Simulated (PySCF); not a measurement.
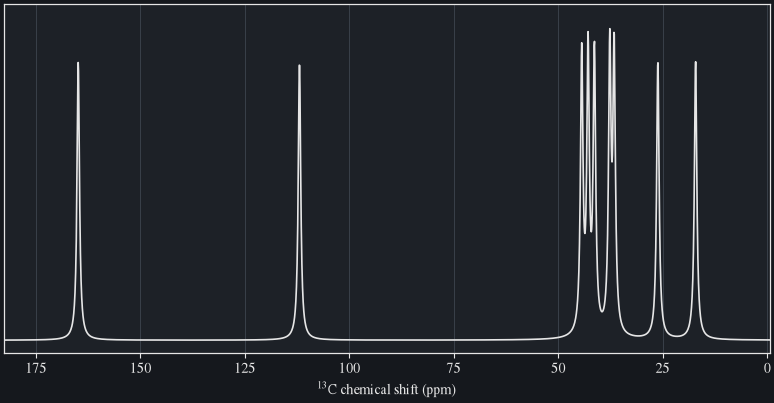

GIAO shifts, PBE0/pcSseg-1 (IEF-PCM chloroform) in PySCF, at a PBE0-D3(BJ)/def2-SVP geometry (no frequency check), against TMS for ¹³C computed at the same level. fully decoupled, line heights follow the number of nuclei, widths are arbitrary (no quadrupolar broadening); values of one conformer, averaged over methyl-type rotors and exact or near symmetry; other conformers aren't averaged in.

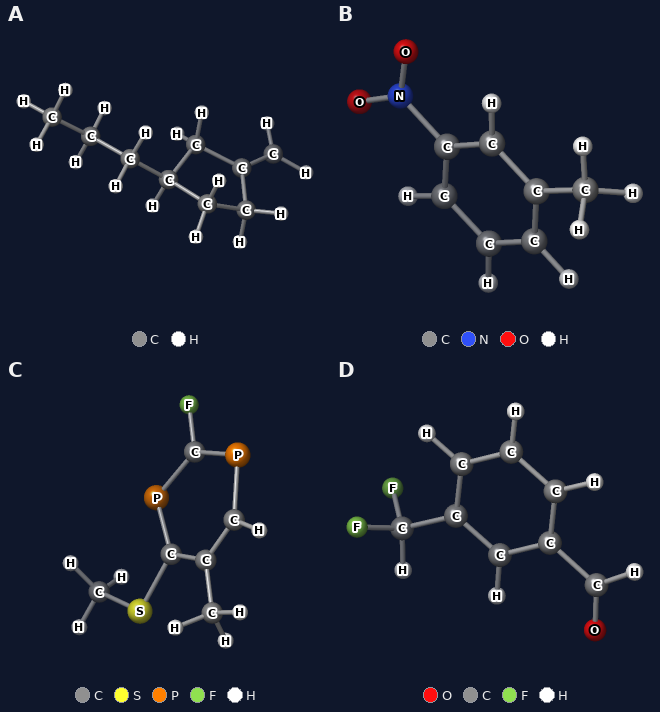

**Which molecule was computed? The candidates are drawn in the second picture.**

Structure A, C₉H₁₆, SMILES C=C1CC[C@@H](CCC)C1. Its ¹³C signals: 164.9 (1 C), 111.9 (1 C), 44.4 (1 C), 42.8 (1 C), 41.3 (1 C), 37.6 (1 C), 36.6 (1 C), 26.1 (1 C), 17.1 (1 C) ppm.

Cost: 4 timed runs behind this (PBE0/pcSseg-1 NMR shielding; inputs of 17 to 25 atoms) took 22 to 70 s of wall time each, on one thread of various AMD EPYC and Intel Xeon processors. The hosts were shared with other jobs.
